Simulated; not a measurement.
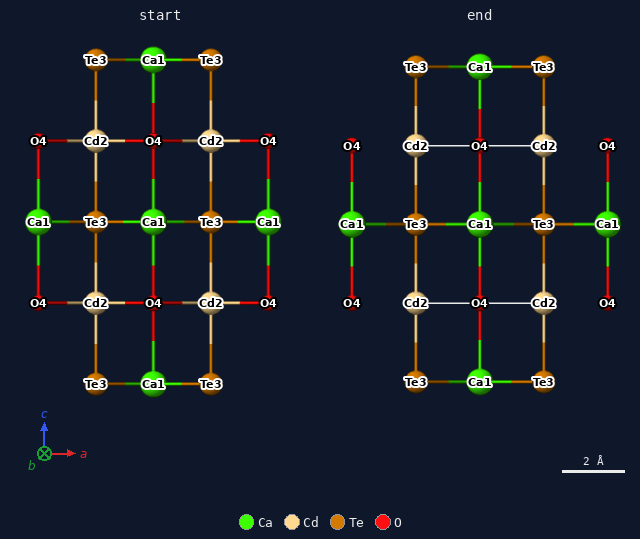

The structure of crystalline CaCdTeO (a generated structure, set up in P4/mmm) (coarse preliminary run) before (left) and after (right) a relaxation, at one scale.

Style: ball-and-stick. Shown: the cell of the calculation, along the b axis.

Level of theory: DFT LDA, scalar-relativistic, plane waves, PAW. Set-up: plane-wave cutoff 420 eV; k-point mesh 6 × 6 × 4; occupations gaussian; smearing width 0.1 eV; no spin polarisation; cell and atoms relaxed; force threshold 0.05 eV/Å; at most 80 steps.

Summarise the run.

Answer. Over 5 accepted moves (7 points after the start) the energy falls by 0.904 eV per cell of the calculation. All forces vanish by symmetry, so only the cell relaxes. The pressure goes from 14.97 to 0.00 GPa. The SCF was repeated twice at an unchanged geometry on a basis and grid sized afresh for the cell, which shifted the energy by 55.2 meV per cell of the calculation at most. No atom moves by more than 0.005 Å relative to the cell. Cell: a = b 3.738 → 4.157 Å (+11.2 %), c 5.272 → 5.123 Å (−2.8 %). Volume +20.1 %. Near-neighbour distances that change, for instance: Ca1–Te3 2.643 → 2.939 Å, Cd2–O4 2.643 → 2.939 Å, Ca1–O4 2.636 → 2.562 Å, Cd2–Te3 2.636 → 2.562 Å. The space group stays P4/mmm (No. 123). The run took of the order of 30 core-seconds on a shared host.
